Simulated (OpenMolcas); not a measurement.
# A workflow on [VH10ClO5]3+ ([VCl(H2O)5]3+)

We compute a series of 8 runs (ROHF/ANO-RCC-MB, CASSCF(1,5)/ANO-RCC-VDZ, CASPT2[IPEA 0](1,5)/ANO-RCC-VDZ, SC-NEVPT2(1,5)/ANO-RCC-VDZ, MC-PDFT[tOPBE](1,5)/ANO-RCC-VDZ) of [VH10ClO5]3+ ([VCl(H2O)5]3+). 

The calculation is run with OpenMolcas 26.06.

1 further run of the same task is left out (it didn't finish).

## (1) The structure to begin with

[VH10ClO5]3+ has 17 atoms, charge +3, and is taken as a doublet. As SMILES, `[OH2]->[V+3](<-[OH2])(<-[OH2])(<-[OH2])(<-[OH2])[Cl]`. Geometry: a GFN2-xTB relaxation, a rough one for these elements and not checked as a minimum. This is one conformer, not always the lowest.

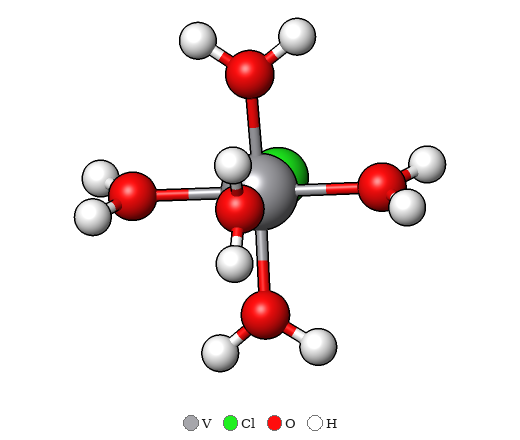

The structure, seen from a chosen angle (vanadium grey, chlorine green, oxygen red, hydrogen white).

## (2) The energy at ROHF/ANO-RCC-MB (DKH2) (run 1)

File step1.input:

```
&GATEWAY
COORD
17
bohr
V      0.08258103    -0.02313025     0.86345366
Cl     0.45162565    -0.18303887     4.55282267
O     -0.22003971     0.02779787    -2.70561538
H     -0.37089655     1.51489895    -3.78455451
H     -0.24759192    -1.44645307    -3.81218231
O      3.79657317     0.03093482     0.14216410
H      4.63840836    -0.32423921    -1.46049373
H      5.08064207     0.38699701     1.39996580
O     -3.69452796     0.05215644     0.82751107
H     -4.74551804     0.48269274     2.26787922
H     -4.80272005    -0.35256620    -0.58951896
O      0.06033896     3.58125777     0.44427461
H      1.54515346     4.65624738     0.26405143
H     -1.41754026     4.66497791     0.61962230
O     -0.03012223    -3.63965031     0.27166703
H     -1.55044470    -4.66229450     0.44144002
H      1.42407871    -4.76656959     0.25756967
BASIS = ANO-RCC-MB
GROUP = NoSym
&SEWARD
&SCF
UHF
CHARGE = 3
SPIN = 2
PRORBITALS = 1
&RASSCF
FILEORB = $Project.UnaOrb
SPIN = 2
NACTEL = 1 0 0
INACTIVE = 43
RAS2 = 1
OUTORBITALS = Canonical
ORBLISTING = NoCore
```

Run with:

```console
export MOLCAS_MEM=1860
pymolcas step1.input > step1.log
```

The log of the run (excerpt; [...] marks lines left out):

```text
--- Start Module: gateway ---
[...]
--- Stop Module: gateway /rc=_RC_ALL_IS_WELL_ ---
[...]
      Basis functions           62
[...]
--- Start Module: scf ---
[...]
       Convergence after  84 Iterations
[...]
::    Total SCF energy                              -1787.9960072302
[...]
      Total spin, S                                     0.8561944369
[...]
--- Stop Module: scf /rc=_RC_ALL_IS_WELL_ ---
[...]
--- Start Module: rasscf ---
[...]
      Number of active orbitals                  1
[...]
      Spin quantum number                      0.5
[...]
      Active orbitals                            1
[...]
      Number of CSFs                             1
[...]
      Number of root(s) required                 1
[...]
      Convergence after 32 iterations
[...]
      printout of CI-coefficients larger than  0.05 for root  1
      energy=   -1787.957312
      conf/sym  1     Coeff  Weight
             1  u   1.00000 1.00000
      Natural orbitals and occupation numbers for root  1
      sym 1:   1.000000
      ************************************************************************************************************************
      *                                                    Final results                                                     *
[...]
::    RASSCF root number  1 Total energy:  -1787.95731164
[...]
      Total electronic charge=   87.000000
      Total            charge=    3.000000
[...]
      Dipole Moment (debye):
      Origin of the operator (angstrom)=    0.0546   -0.0198    0.5487
                   X= -8.7671E-01               Y=  4.0474E-01               Z= -8.2900E+00           Total=  8.3460E+00
      Center of Charge (angstrom)
[...]
--- Stop Module: rasscf /rc=_RC_ALL_IS_WELL_ ---
[...]
```

Wall time 29 s (1 thread of Arm Neoverse V1, shared host); peak memory 0.41 GiB.

[end of part 1 of 3]
